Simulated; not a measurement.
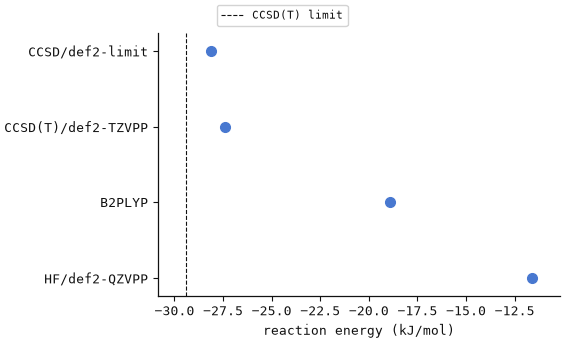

Electronic reaction energy of C₂H₅FSi (FC1C[SiH2]1) + NH₃ (N) → C₂H₇NSi (NC1C[SiH2]1) + HF (F) (SMILES in brackets) at several levels (functionals in def2-TZVPP unless a basis is named), isolated molecules at PBE0-D4 triple-zeta geometries, minima by their frequencies, no zero-point or thermal terms. The line is frozen-core CCSD(T) at the basis limit (MP2 extrapolated from triple and quadruple zeta, plus CCSD(T) less MP2 in a smaller set). B2PLYP holds a correlation term that converges slowly with the basis, so part of the distance to the limit is basis error. No dispersion term is added to B2PLYP. The distance of CCSD(T)/def2-TZVPP to the limit includes basis error.

Which level comes closest to the line (CCSD(T) limit), and which misses most?

Closest CCSD/def2-limit (−28.1 kJ/mol), against −29.4 kJ/mol; farthest HF/def2-QZVPP (−11.6 kJ/mol).

What do zero-point energy and temperature add?

Zero-point change 0.5 kJ/mol; at 298.15 K and 1 bar the CCSD(T) limit plus thermal terms gives an enthalpy of reaction of −28.9 and a free energy of −25.3 kJ/mol (harmonic PBE0-D4 modes, ideal gas).
